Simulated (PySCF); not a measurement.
**Run report: CH6N2, single-point calculation**

CH6N2, computed with HF/3-21G, RHF (PySCF 2.14.0).

The geometry comes from this level: PBE0-D4/def2-TZVP.

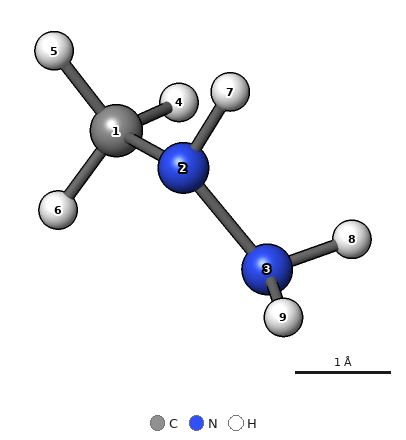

Figure 1. The structure (ball-and-stick view, seen at a tilt; atoms are numbered from 1 in the order of the input).

Input file (job.py):
```python
from pyscf import gto

molecule = gto.M(
    atom=[
    ('C', (-0.632300, 0.772800, -0.416900)),
    ('N', (0.617000, 0.174400, -0.007000)),
    ('N', (0.386900, -0.878100, 0.905200)),
    ('H', (-1.339400, 0.063700, -0.877000)),
    ('H', (-0.423200, 1.566400, -1.138500)),
    ('H', (-1.118900, 1.213000, 0.454700)),
    ('H', (1.126500, -0.146800, -0.824300)),
    ('H', (0.164900, -1.755100, 0.439600)),
    ('H', (1.218500, -1.010300, 1.464200)),
],
    max_memory=1860,
    verbose=3,
    basis='3-21g',
)

myscf = molecule.RHF()
myscf.conv_tol = 1e-10
myscf.kernel()
if not myscf.converged:
    myscf = myscf.newton().run(myscf.mo_coeff, myscf.mo_occ)

e_tot = myscf.e_tot
print('E(%s) = %.9f' % ('HF', e_tot))
```

Machine: 1 thread of Arm Neoverse V1, 24 GiB of memory available, shared host.

Run as:
```bash
OMP_NUM_THREADS=1 python job.py
```

The program's output:
```
[file] SyntaxWarning: invalid escape sequence '\W'
  S = {(paw_set(r)[0], bool(re.search(r"spin_orbit\W+true|paw_fr", str((r.get("files") or {}).get("input") or "")) or re.search("(?i)spin.orbit\W+(value\W+)?(true|yes)|value\W+spin-orbit", json.dumps(r.get("inputs"), default=str)))) for r in records}
converged SCF energy = -149.361516556532
E(HF) = -149.361516557
```

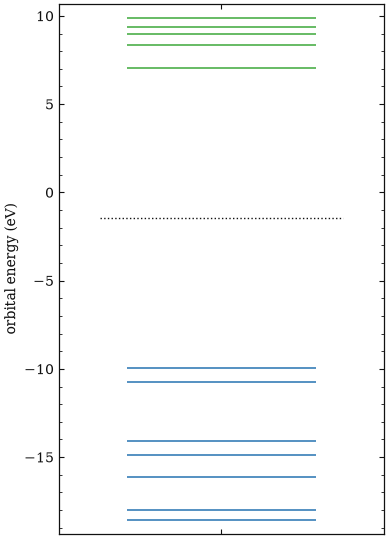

Figure 2. Orbital energies near the frontier; the dotted line parts filled from empty levels, and levels within 0.02 eV of each other stand side by side. Highest filled −9.94 eV, lowest empty 7.07 eV, 17.01 eV apart.

Summary:

| quantity | value |
| --- | --- |
| outcome | converged |
| total energy | −149.361517 hartree |
| basis functions | 39 |
| HOMO | −9.94 eV |
| LUMO | 7.07 eV |
| dipole moment | 2.30 D |
| wall time | 0.99 s |
| peak memory | 0.12 GiB |
